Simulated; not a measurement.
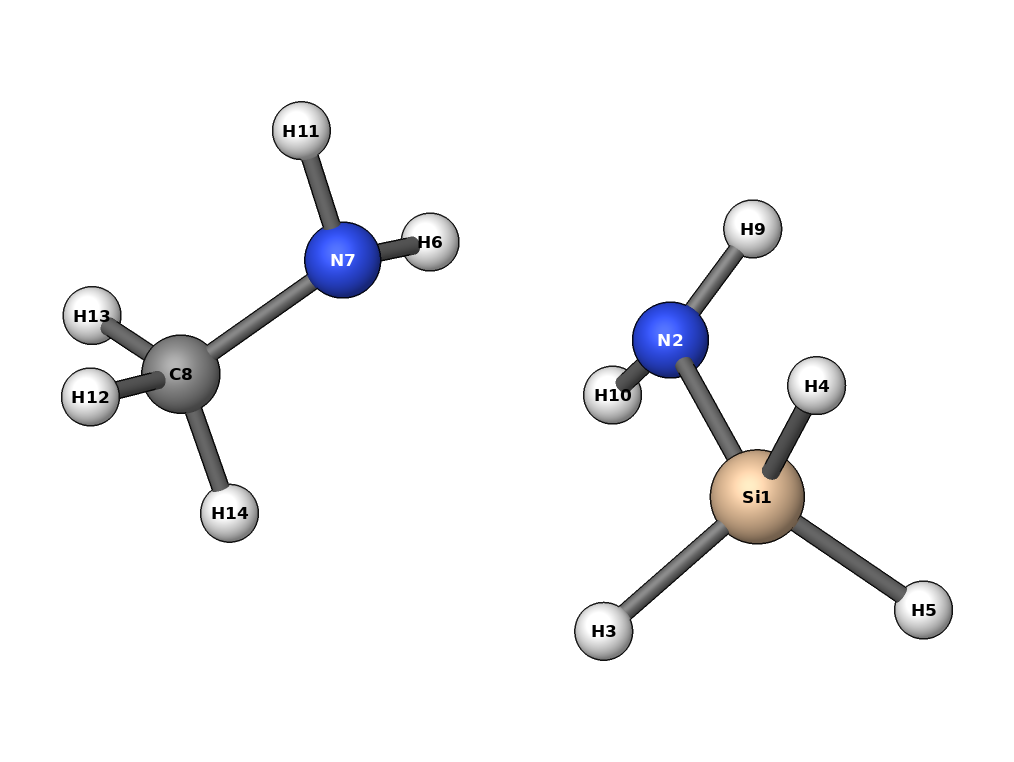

The questions are on Mulliken charges. Computed geometry: PBE0-D4/def2-TZVP optimisation. Properties computed with RKS PBE0-D4/def2-TZVP.

List the Mulliken charges.

```tsv
atom	value (e)
Si1	0.26
N2	−0.66
H3	−0.03
H4	−0.02
H5	−0.05
H6	0.23
N7	−0.51
C8	−0.26
H9	0.24
H10	0.24
H11	0.20
H12	0.12
H13	0.10
H14	0.12
```

Mulliken values depend strongly on the basis set and can even reverse the polarity of a bond.

Run time: the PBE0-D4/def2-TZVP run behind this (14 atoms in its input) took 35 s of wall time on 8 threads of Arm Neoverse V1. The host was shared with other jobs. The program was a development build.
